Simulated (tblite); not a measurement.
## Run report: C₆H₁₀Ge, relaxed scan

C₆H₁₀Ge (GeH(vinyl)3), SMILES [H][Ge]([CH]=C)([CH]=C)[CH]=C, computed with GFN2-xTB relaxed scan under a harmonic restraint, gas phase (tblite 0.8.0).

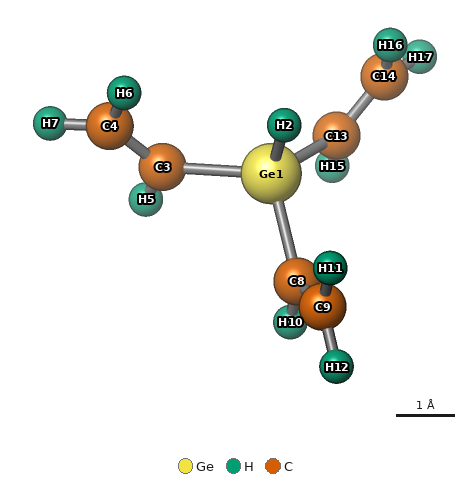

Fig. 1: The input geometry (ball-and-stick view, seen at a tilt; atoms are numbered from 1 in the order of the input). Sticks mark near contacts.

**Input**
```
{"job": {"xc": "GFN2-xTB", "basis": "xTB", "coordinate": [["t", [1, 0, 2, 3], 0.16666666666666666], ["t", [1, 0, 2, 4], 0.16666666666666666], ["t", [12, 0, 2, 3], 0.16666666666666666], ["t", [12, 0, 2, 4], 0.16666666666666666], ["t", [7, 0, 2, 3], 0.16666666666666666], ["t", [7, 0, 2, 4], 0.16666666666666666]], "kind": "drive"}, "charge": 0, "multiplicity": 1}
Ge     0.001435     0.001151     0.147211
H      0.018707     0.007380     1.659784
C      1.819778    -0.287922    -0.529681
C      2.883937    -0.450710     0.236964
H      1.937216    -0.312146    -1.606833
H      2.806612    -0.432743     1.312951
H      3.874511    -0.608466    -0.164342
C     -0.671203     1.723066    -0.509232
C     -1.045943     2.722883     0.269635
H     -0.731403     1.841769    -1.584859
H     -1.000511     2.642684     1.344601
H     -1.412992     3.661172    -0.120247
C     -1.167098    -1.439560    -0.490762
C     -1.830090    -2.266657     0.298576
H     -1.261029    -1.546777    -1.565170
H     -1.761595    -2.191018     1.372655
H     -2.467330    -3.052077    -0.081149
```

The first line tells a small driver script what to run in tblite; the rest is the geometry in Å.

Machine: 1 CPU thread, shared host.

Run as:
```bash
OMP_NUM_THREADS=1 python <driver script> task.json out
```

**What the program printed**
```
point  coordinate     E/eV
  0    -15.000     -536.74777
  1     -0.000     -536.73810
  2     15.000     -536.72890
  3     30.100     -536.72641
  4     45.100     -536.73265
  5     60.100     -536.74458
  6     75.100     -536.75478
  7     90.000     -536.75677
  8    104.900     -536.75003
  9    119.900     -536.73937
 10    134.900     -536.73062
 11    150.000     -536.73167
```

**Key numbers**

```tsv
quantity	value
outcome	converged
wall time	5.2 s
peak memory	0.18 GiB
```

Hardware: one thread of Arm Neoverse N1. The machine was shared with other jobs.
